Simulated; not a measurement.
Single-point calculation of BH₂

System: BH₂, multiplicity 2.
Method: SVWN5/def2-TZVPP, UKS.

The geometry was optimised with wB97X-V/def2-SVP.

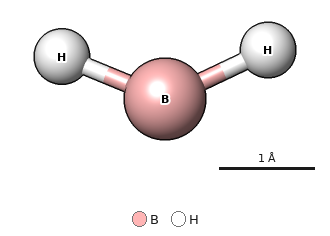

*The input geometry (ball-and-stick view, seen at a tilt).*

Input file
```yaml
crystal:
  periodic: [false, false, false]
  atoms:
    - {symbol: B, position_ang: [0.043820, -0.048624, 0.022341]}
    - {symbol: H, position_ang: [1.001227, 0.440420, 0.569281]}
    - {symbol: H, position_ang: [-0.325148, -1.196996, 0.015079]}
basis:
  gaussian:
    orbitals: def2-TZVPP
magnetization:
  spin_polarized: true
  initial_magnetization: 1
hamiltonian:
  xc: {name: SVWN5}
```

Launched with:
```bash
dft run job.yaml --threads 1 --pin off --max-ram 3480MiB --events-out events.jsonl --progress --plain --runs-dir runs
```

Output
```
Functional definition: SVWN5
  name "SVWN5"
  exchange = slater_x
  correlation = vwn5_c
287 factors; their error is unknown
mean field evaluation 1: about -695.8685 eV, gradient 1.2e1 eV
mean field evaluation 2: about -696.3469 eV, gradient 8.3e0 eV
mean field evaluation 4: about -696.8632 eV, gradient 1.7e-1 eV
mean field evaluation 8: about -696.8569 eV, gradient 1.2e-2 eV
mean field evaluation 16: about -695.8426 eV, gradient 8.2e-2 eV
mean field -696.85692310 eV, -25.6090195772 hartree, gradient 2.0e-5 eV, S^2 0.751278; 3 other end points of the search recorded, 0 dependent functions left out
reference -696.85695278 eV, -25.6090206682 hartree; 4, 3 occupied and 55, 56 virtual orbitals, 287 factors
Total energy: -696.85695278 eV, -25.6090206682 hartree
```

Summary

| quantity | value |
| --- | --- |
| outcome | converged |
| total energy | −25.609021 hartree |
| basis functions | 59 |
| ⟨S²⟩ | 0.751 |
| SCF solution under orbital rotations | stable |
| hardware | 1 thread of Arm Neoverse V1, 24 GiB of memory available, shared host |
| wall time | 0.59 s |
| peak memory | 0.084 GiB |
